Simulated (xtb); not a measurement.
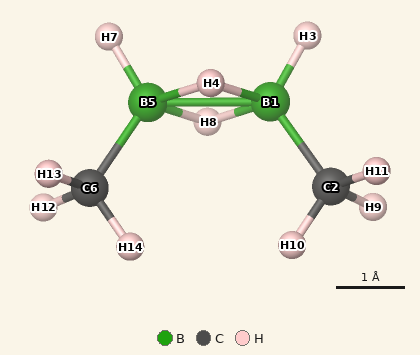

The input geometry (ball-and-stick view, seen at a tilt; atoms are numbered from 1 in the order of the input). Bond lengths as drawn: B–B 1.83 Å, B–C 1.60 Å, B–H 1.18 to 1.32 Å and C–H 1.09 Å.

# Run report: C2H10B2, energy and gradient calculation

The run: energy and gradient calculation of C2H10B2 (diborane 1,2-di Me). Method and program: GFN1-xTB (xtb 6.7.1).

The geometry comes from this level: GFN2-xTB.

## The input (coord)
```
$coord
      1.050971184211      1.921341242691     -0.476815695766  b
     -1.432998217565      2.509197245539     -2.093192936464  c
      2.656860444918      3.460560965721     -0.455291715206  h
      2.031550070279     -0.309537139214     -1.024874066430  h
      1.516372934183     -0.990159797520      1.321164225510  b
     -0.520751828163     -3.217712261445      1.451404150019  c
      3.412713100245     -1.257026920840      2.453299146773  h
      0.520373882938      1.234652563524      1.864347102772  h
     -2.367751245111      4.220967861009     -1.434604484771  h
     -2.825575193324      0.998134441766     -2.034441351250  h
     -0.973908152848      2.832982919733     -4.073474736982  h
     -1.077502939000     -3.607317096559      3.394099297918  h
      0.249084800487     -4.977519715003      0.711633064012  h
     -2.239457738510     -2.818564309402      0.396729102604  h
$end
```

## File .CHRG
```
0
```

## File .UHF
```
0
```

Launch command:
```bash
xtb coord --grad --gfn 1 > coord.out
```

## What the program printed
```
* xtb version 6.7.1
   ID    Z sym.   atoms
    1    5 b      1, 5
    2    6 c      2, 6
    3    1 h      3, 4, 7-14

           -------------------------------------------------
          |                Calculation Setup                |
           -------------------------------------------------

          program call               : xtb coord --grad --gfn 1
          coordinate file            : coord
          omp threads                :                     1

           -------------------------------------------------
          |                 G F N 1 - x T B                 |
           -------------------------------------------------

      * Hamiltonian:
        H0-scaling (s, p, d)           1.850000    2.250000    2.000000
        zeta-weighting                 0.000000
      * Dispersion:
        s8                             2.400000
        a1                             0.630000
        a2                             5.000000
        s9                             0.000000
      * Repulsion:
        kExp                           1.500000
        rExp                           1.000000
      * Coulomb:
        alpha                          2.000000
        third order                    atomic
        anisotropic                    false
      * Halogen bond correction:
        rad-scale                      1.300000
        damping                        0.440000

          ...................................................
          :                      SETUP                      :
          :.................................................:
          :  # basis functions                  36          :
          :  # atomic orbitals                  36          :
          :  # shells                           28          :
          :  # electrons                        24          :
          :  # halogen bonds                     0          :
          :  max. iterations                   250          :
          :  Hamiltonian                  GFN1-xTB          :
          :  restarted?                      false          :
          :  GBSA solvation                  false          :
          :  PC potential                    false          :
          :  electronic temp.          300.0000000     K    :
          :  accuracy                    1.0000000          :
          :  -> integral cutoff          0.2500000E+02      :
          :  -> integral neglect         0.1000000E-07      :
          :  -> SCF convergence          0.1000000E-05 Eh   :
          :  -> wf. convergence          0.2000000E-04 e    :
          :  Broyden damping             0.4000000          :
          :  net charge                          0          :
          :  unpaired electrons                  0          :
          ...................................................

 iter      E             dE          RMSdq      gap      omega  full diag
   1    -12.5286111 -0.125286E+02  0.813E+00    6.63       0.0  T
   2    -12.5390804 -0.104693E-01  0.491E+00    6.48       1.0  T
   3    -12.5402349 -0.115448E-02  0.761E-01    5.91       1.0  T
   4    -12.5430568 -0.282186E-02  0.323E-01    6.09       1.0  T
   5    -12.5435472 -0.490477E-03  0.327E-02    6.20       1.0  T
   6    -12.5435538 -0.658013E-05  0.211E-03    6.19      12.6  T
   7    -12.5435538 -0.128327E-07  0.479E-04    6.19      55.8  T
   8    -12.5435538 -0.563842E-09  0.166E-04    6.19     160.8  T
   9    -12.5435538 -0.788312E-10  0.491E-05    6.19     544.7  T

   *** convergence criteria satisfied after 9 iterations ***

         #    Occupation            Energy/Eh            Energy/eV
      -------------------------------------------------------------
         1        2.0000           -0.6267595             -17.0550
       ...           ...                  ...                  ...
         6        2.0000           -0.5222131             -14.2101
         7        2.0000           -0.5086639             -13.8414
         8        2.0000           -0.5004171             -13.6170
         9        2.0000           -0.4703689             -12.7994
        10        2.0000           -0.4694637             -12.7748
        11        2.0000           -0.4577776             -12.4568
        12        2.0000           -0.4464563             -12.1487 (HOMO)
        13                         -0.2189691              -5.9585 (LUMO)
        14                         -0.1311311              -3.5683
        15                         -0.1196809              -3.2567
        16                         -0.0844811              -2.2988
        17                         -0.0831409              -2.2624
       ...                                ...                  ...
        36                          0.5092918              13.8585
      -------------------------------------------------------------
                  HL-Gap            0.2274872 Eh            6.1902 eV
             Fermi-level           -0.3327127 Eh           -9.0536 eV

 SCC (total)                   0 d,  0 h,  0 min,  0.013 sec
 SCC setup                      ...        0 min,  0.000 sec (  0.815%)
 Dispersion                     ...        0 min,  0.000 sec (  0.400%)
 classical contributions        ...        0 min,  0.000 sec (  0.182%)
 integral evaluation            ...        0 min,  0.003 sec ( 21.651%)
 iterations                     ...        0 min,  0.004 sec ( 26.611%)
 molecular gradient             ...        0 min,  0.007 sec ( 48.914%)
 printout                       ...        0 min,  0.000 sec (  1.330%)

         :::::::::::::::::::::::::::::::::::::::::::::::::::::
         ::                     SUMMARY                     ::
         :::::::::::::::::::::::::::::::::::::::::::::::::::::
         :: total energy             -12.372877158535 Eh    ::
         :: gradient norm              0.027321984646 Eh/a0 ::
         :: HOMO-LUMO gap              6.190241272510 eV    ::
         ::.................................................::
         :: SCC energy               -12.543553841173 Eh    ::
         :: -> electrostatic           0.003269396076 Eh    ::
         :: repulsion energy           0.174637275499 Eh    ::
         :: dispersion energy         -0.003960592862 Eh    ::
         :: halogen bond corr.         0.000000000000 Eh    ::
         :: add. restraining           0.000000000000 Eh    ::
         :: total charge               0.000000000000 e     ::
         :::::::::::::::::::::::::::::::::::::::::::::::::::::

           -------------------------------------------------
          |                Property Printout                |
           -------------------------------------------------

    * Orbital Energies and Occupations

         #    Occupation            Energy/Eh            Energy/eV
      -------------------------------------------------------------
         1        2.0000           -0.6267595             -17.0550
         2        2.0000           -0.6183132             -16.8252
         3        2.0000           -0.5971571             -16.2495
         4        2.0000           -0.5392305             -14.6732
         5        2.0000           -0.5235586             -14.2468
         6        2.0000           -0.5222131             -14.2101
         7        2.0000           -0.5086639             -13.8414
         8        2.0000           -0.5004171             -13.6170
         9        2.0000           -0.4703689             -12.7994
        10        2.0000           -0.4694637             -12.7748
        11        2.0000           -0.4577776             -12.4568
        12        2.0000           -0.4464563             -12.1487 (HOMO)
        13                         -0.2189691              -5.9585 (LUMO)
        14                         -0.1311311              -3.5683
        15                         -0.1196809              -3.2567
        16                         -0.0844811              -2.2988
        17                         -0.0831409              -2.2624
        18                         -0.0732322              -1.9928
        19                         -0.0655826              -1.7846
        20                         -0.0496110              -1.3500
        21                         -0.0430619              -1.1718
        22                         -0.0427246              -1.1626
        23                         -0.0289563              -0.7879
       ...                                ...                  ...
        36                          0.5092918              13.8585
      -------------------------------------------------------------
                  HL-Gap            0.2274872 Eh            6.1902 eV
             Fermi-level           -0.3327127 Eh           -9.0536 eV

  Mulliken/CM5 charges         n(s)   n(p)   n(d)
     1b     0.14915 -0.18592   0.927  1.924  0.000
     2c    -0.18401 -0.27469   1.026  3.158  0.000
     3h    -0.08297  0.02612   1.083  0.000  0.000
     4h     0.01564  0.16479   0.984  0.000  0.000
     5b     0.14907 -0.18605   0.927  1.924  0.000
     6c    -0.18404 -0.27477   1.026  3.158  0.000
     7h    -0.08297  0.02610   1.083  0.000  0.000
     8h     0.01561  0.16478   0.984  0.000  0.000
     9h     0.03680  0.09239   0.963  0.000  0.000
    10h     0.02869  0.08501   0.971  0.000  0.000
    11h     0.03675  0.09238   0.963  0.000  0.000
    12h     0.03673  0.09237   0.963  0.000  0.000
    13h     0.03683  0.09245   0.963  0.000  0.000
    14h     0.02871  0.08504   0.971  0.000  0.000

Wiberg/Mayer (AO) data.
largest (>0.10) Wiberg bond orders for each atom

 ---------------------------------------------------------------------------
     #   Z sym  total        # sym  WBO       # sym  WBO       # sym  WBO
 ---------------------------------------------------------------------------
     1   5 b    3.511 --     2 c    1.012     3 h    0.950     5 b    0.505
                             8 h    0.494     4 h    0.494
     2   6 c    3.980 --     1 b    1.012    10 h    0.983    11 h    0.975
                             9 h    0.975
     3   1 h    0.990 --     1 b    0.950
     4   1 h    1.023 --     5 b    0.494     1 b    0.494
     5   5 b    3.512 --     6 c    1.012     7 h    0.950     1 b    0.505
                             4 h    0.494     8 h    0.494
     6   6 c    3.980 --     5 b    1.012    14 h    0.983    12 h    0.975
                            13 h    0.975
     7   1 h    0.990 --     5 b    0.950
     8   1 h    1.023 --     1 b    0.494     5 b    0.494
     9   1 h    1.004 --     2 c    0.975
    10   1 h    1.003 --     2 c    0.983
    11   1 h    1.004 --     2 c    0.975
    12   1 h    1.004 --     6 c    0.975
    13   1 h    1.004 --     6 c    0.975
    14   1 h    1.003 --     6 c    0.983
 ---------------------------------------------------------------------------

Topologies differ in total number of bonds
Writing topology from bond orders to xtbtopo.mol

 dipole moment from electron density (au)
     X       Y       Z
  -0.2482  -0.0908  -0.0834  total (Debye):    0.704

           -------------------------------------------------
          | TOTAL ENERGY              -12.372877158535 Eh   |
          | GRADIENT NORM               0.027321984646 Eh/α |
          | HOMO-LUMO GAP               6.190241272510 eV   |
           -------------------------------------------------

------------------------------------------------------------------------
------------------------------------------------------------------------
 total:
 *  cpu-time:     0 d,  0 h,  0 min,  0.022 sec
 * ratio c/w:     1.000 speedup
 SCF:
 *  cpu-time:     0 d,  0 h,  0 min,  0.014 sec
 * ratio c/w:     1.000 speedup
```

## Standard error
```
normal termination of xtb
```

## Results in brief

```tsv
quantity	value
outcome	converged
electrons treated	24
total energy	−12.372877 hartree
dispersion energy	−0.003961 hartree
basis functions	36
largest force	0.859 eV/Å
HOMO	−12.15 eV
LUMO	−5.96 eV
dipole moment	0.70 D
hardware	1 thread of Intel Xeon @ 2.50GHz (Skylake/Cascade Lake), 192 GiB of memory available, shared host
peak memory	0.071 GiB
```
